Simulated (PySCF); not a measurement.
# C6H3F3O: spin–spin coupling calculation

The run: spin–spin coupling calculation of C6H3F3O. Method and program: LC-wPBE/pcseg-1 indirect spin-spin coupling, non-relativistic, gas phase (PySCF 2.14.0).

The geometry comes from this level: GFN2-xTB. It belongs to a series of runs on one base structure; here: LC-wPBE/pcseg-1; conv 1e-11; guess vsap. Figures and captions count atoms from 1; the log counts them from 0 in places.

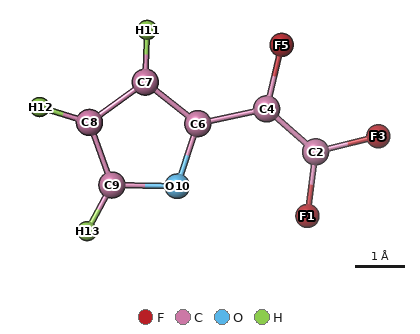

**Figure 1.** The structure as given in the input (ball-and-stick view, seen on its broad side; atoms are numbered from 1 in the order of the input). Bond lengths as drawn: C–C 1.34 to 1.44 Å, C–F 1.32 to 1.35 Å, C–H 1.07 Å and C–O 1.34 to 1.35 Å.

## Input
```
{"job": {"kind": "j", "xc": "LC-wPBE", "basis": "pcseg-1", "scf": {"conv": 1e-11, "guess": "vsap"}}, "charge": 0, "multiplicity": 1}
F     -2.188491    -0.346829    -1.809744
C     -2.415881     0.116398    -0.590536
F     -3.705366     0.356542    -0.406832
C     -1.462153     0.314990     0.326293
F     -1.829786     0.792150     1.530912
C     -0.050015     0.069102     0.169947
C      0.976689     0.246697     1.066594
C      2.149659    -0.152370     0.392574
C      1.754126    -0.539420    -0.853478
O      0.428606    -0.409477    -0.997897
H      0.889443     0.613859     2.068074
H      3.146104    -0.151233     0.782811
H      2.302676    -0.909921    -1.696447
```

The first line tells a small driver script what to run in PySCF; the rest is the geometry in Å.

Machine: 1 CPU thread, shared host.

Launch command:
```bash
OMP_NUM_THREADS=1 python <driver script> task.json out
```

## What the program printed
```
final grid: 129384 points
cycle   1  E = -604.1175329230  dE = -4.612e-01  |g| = 1.524e+00  |ddm| = 3.316e+00
cycle   2  E = -604.2148825192  dE = -9.735e-02  |g| = 1.439e+00  |ddm| = 2.470e+00
cycle   3  E = -604.6175709362  dE = -4.027e-01  |g| = 2.398e-01  |ddm| = 1.180e+00
cycle   4  E = -604.6280268974  dE = -1.046e-02  |g| = 4.988e-02  |ddm| = 2.133e-01
cycle   5  E = -604.6286204668  dE = -5.936e-04  |g| = 1.870e-02  |ddm| = 7.489e-02
cycle   6  E = -604.6287087184  dE = -8.825e-05  |g| = 5.017e-03  |ddm| = 2.277e-02
cycle   7  E = -604.6287171959  dE = -8.478e-06  |g| = 1.666e-03  |ddm| = 8.189e-03
cycle   8  E = -604.6287189692  dE = -1.773e-06  |g| = 6.424e-04  |ddm| = 4.236e-03
cycle   9  E = -604.6287191658  dE = -1.966e-07  |g| = 2.387e-04  |ddm| = 9.975e-04
cycle  10  E = -604.6287191892  dE = -2.347e-08  |g| = 6.524e-05  |ddm| = 5.036e-04
cycle  11  E = -604.6287191910  dE = -1.814e-09  |g| = 3.103e-05  |ddm| = 1.166e-04
cycle  12  E = -604.6287191915  dE = -4.500e-10  |g| = 1.222e-05  |ddm| = 5.604e-05
cycle  13  E = -604.6287191916  dE = -8.663e-11  |g| = 5.476e-06  |ddm| = 2.803e-05
cycle  14  E = -604.6287191916  dE = -5.912e-12  |g| = 2.737e-06  |ddm| = 1.012e-05
converged SCF energy = -604.6287191916

Indirect spin-spin couplings (Hz)
  i      j    bonds     total        FC       PSO       DSO        SD
  0 F    1 C    1   -276.842  -241.147   -20.758     1.282   -16.219
  0 F    2 F    2     34.726    54.474   -25.369    -0.564     6.185
  0 F    3 C    2     71.207    61.601   -10.500     0.034    20.072
  0 F    4 F    3    -93.759     9.065  -137.045    -1.489    35.710
  0 F    5 C    3    -21.054   -13.442     0.029     0.142    -7.783
  0 F    6 C    4     13.881     7.138    -0.964    -0.226     7.933
  0 F    7 C    5     -7.449    -4.115     0.069    -0.207    -3.195
  0 F    8 C    5     15.514     6.574     1.789    -0.155     7.306
  0 F    9 O    4    -15.685   -12.737    -1.503    -0.207    -1.238
  0 F   10 H    5     -4.210    -3.300     0.403    -1.055    -0.258
  0 F   11 H    6      0.969     1.632     0.594    -0.914    -0.342
  0 F   12 H    6     -2.630    -2.831     0.538    -0.352     0.015
  1 C    2 F    1   -285.432  -248.841   -21.280     1.259   -16.570
  1 C    4 F    2     64.127    50.463    -7.392     0.126    20.930
  1 C   10 H    4     -3.538    -3.573     0.240    -0.205         -
  1 C   11 H    5      1.371     1.463     0.152    -0.244         -
  1 C   12 H    5     -2.822    -2.741     0.119    -0.201         -
  2 F    3 C    2     45.739    48.676   -21.815    -0.034    18.914
  2 F    4 F    3     78.689    14.655    10.632     0.138    53.264
  2 F    5 C    3    -16.053    -7.423    -0.815    -0.238    -7.576
  2 F    6 C    4     22.308     9.174     3.620    -0.243     9.757
  2 F    7 C    5     -7.362    -4.340     0.454    -0.244    -3.232
  2 F    8 C    5     13.018     5.885     0.227    -0.274     7.180
  2 F    9 O    4     -1.180    -0.154    -0.123     0.114    -1.017
  2 F   10 H    5     -2.740    -3.636     1.371    -0.836     0.361
  2 F   11 H    6      0.898     1.444     0.611    -0.907    -0.251
  2 F   12 H    6     -3.139    -2.852     0.525    -0.931     0.119
  3 C    4 F    1   -198.949  -216.822    16.247     1.193     0.434
  3 C   10 H    3      3.734     3.788    -0.113     0.058         -
  3 C   11 H    4     -1.274    -1.155     0.176    -0.295         -
  3 C   12 H    4      3.145     3.253     0.205    -0.313         -
  4 F    5 C    2     47.668    46.835    -3.842     0.191     4.484
  4 F    6 C    3     -9.264    -3.411    -1.094     0.137    -4.895
  4 F    7 C    4      5.202     3.336     0.166    -0.204     1.905
  4 F    8 C    4     -7.006    -3.247     0.401    -0.294    -3.867
  4 F    9 O    3      0.261    -1.591     1.796     0.150    -0.094
  4 F   10 H    4      4.263     3.864    -0.728     0.980     0.147
  4 F   11 H    5     -0.649    -0.717     0.717    -0.870     0.221
  4 F   12 H    5      3.292     3.489     0.866    -1.229     0.166
  5 C   10 H    2      2.551     3.902    -1.164    -0.187         -
  5 C   11 H    3      7.172     7.433     0.233    -0.494         -
  5 C   12 H    3      3.802     4.126     0.287    -0.611         -
  6 C   10 H    1    166.477   165.854    -0.405     1.028         -
  6 C   11 H    2      1.102     2.017    -0.544    -0.371         -
  6 C   12 H    3      6.431     6.761     0.269    -0.599         -
  7 C   10 H    2      0.360     1.242    -0.512    -0.370         -
  7 C   11 H    1    164.889   164.248    -0.286     0.926         -
  7 C   12 H    2      6.559     7.754    -0.689    -0.507         -
  8 C   10 H    3      7.502     7.784     0.287    -0.568         -
  8 C   11 H    2      5.296     6.747    -1.050    -0.401         -
  8 C   12 H    1    187.552   187.172    -0.675     1.054         -
  9 O   10 H    3     -1.423    -1.750     0.016     0.311         -
  9 O   11 H    3     -2.021    -2.349     0.003     0.325         -
  9 O   12 H    2    -16.914   -17.934     0.884     0.136         -
 10 H   11 H    3      3.095     3.442     0.591    -0.938         -
 10 H   12 H    4     -1.169    -0.317     1.387    -2.239         -
 11 H   12 H    3      2.117     2.633     0.687    -1.203         -
```

## Key numbers

| quantity | value |
| --- | --- |
| outcome | converged |
| total energy | −604.628719 hartree |
| HOMO | −8.89 eV |
| LUMO | 1.08 eV |
| dipole moment | 2.20 D |
| wall time | 41 s |
| peak memory | 0.7 GiB |

## Notes

Settings chosen away from the usual ones: LC-wPBE/pcseg-1; conv 1e-11; guess vsap.

Hardware used: one thread of Arm Neoverse V2. The machine was shared with other jobs.
